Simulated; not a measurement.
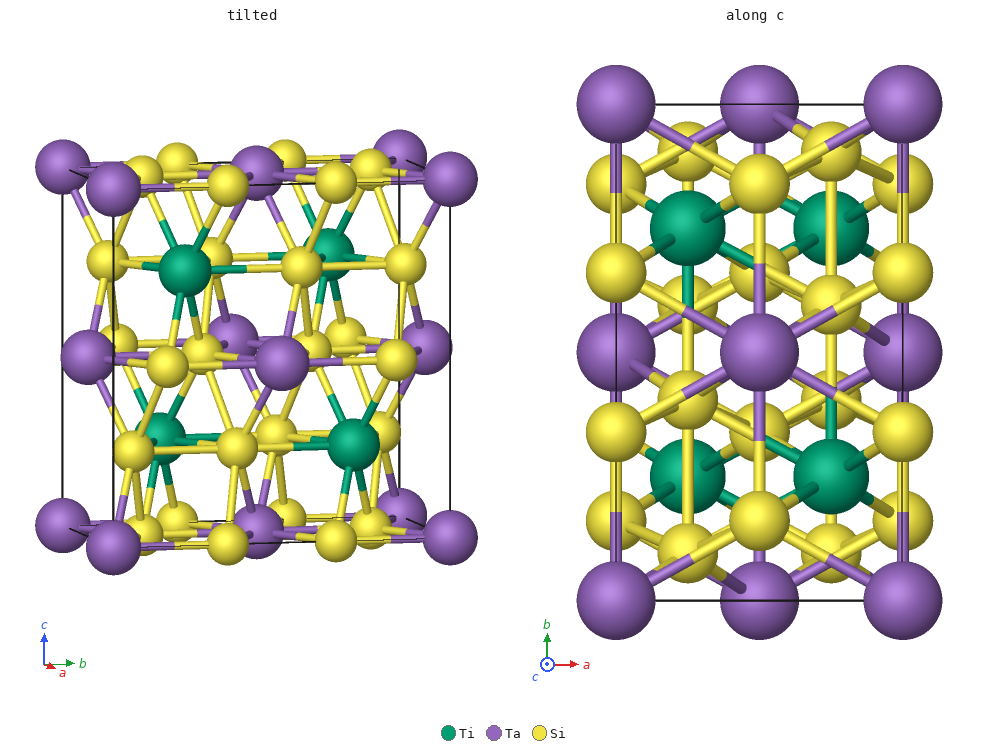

Drawn in the ball-and-stick manner and seen slightly off an axis and along the c axis. The lines enclose the conventional unit cell; boundary atoms appear with their images.

TaTiSi4, space group F222 (No. 22), a = 4.813 Å, b = 8.328 Å, c = 8.635 Å, α = 90.00°, β = 90.00°, γ = 90.00°. It goes back to a structure type filled with these elements by a generator (whether the compound takes this form wasn't checked). Earlier steps of the study, as a rule a relaxation of our own, may have changed the cell and positions, so they can lie some per cent off the listed ones. It was run through an electronic-structure code as a DFT input.

This one geometry was computed with an electronic-structure code (DFT, plane waves, PAW) at four levels of theory: PBE with spin-orbit coupling, PBEsol, PBE and r2SCAN.

Q: Which level gives the highest pressure at this volume, and what does that say about its equilibrium volume?

A: Highest: PBE with spin-orbit coupling (-0.1 GPa) and PBE (0.0 GPa), which points to the largest equilibrium volume. Lowest, with the smallest volume: PBEsol (-4.3 GPa). Levels within 0.5 GPa of each other can't be told apart.

Q: How does the band gap change with the level of theory?

A: All levels give a metal.

Q: Collect the results in a table.

A:
| level | cutoff (eV) | k-mesh of the run's cell | gap (eV) | pressure (GPa) |
| --- | --- | --- | --- | --- |
| PBE with spin-orbit coupling | 420 | 10×10×10 | metal | -0.1 |
| PBEsol | 420 | 10×10×10 | metal | -4.3 |
| PBE | 420 | 10×10×10 | metal | 0.0 |
| r2SCAN | 500 | 10×10×10 | metal | -2.8 |

Gaps are taken on the k-mesh, the band path or extra points of each run.

Wall times with 6 atoms in the input: PBE single point, 58 s; PBEsol single point, 59 s; r2SCAN single point, 93 s; PBE single point with spin-orbit coupling, 1.7 min. They ran on 4 threads of Arm Neoverse V1. Launch command: `dft run input.yaml --threads 4 --pin off --max-ram 8192MiB --backend cpu --events-out ev --progress --plain --runs-dir out`. Each time covers all that its run computed. The hosts were shared with other jobs. The program was a development build.
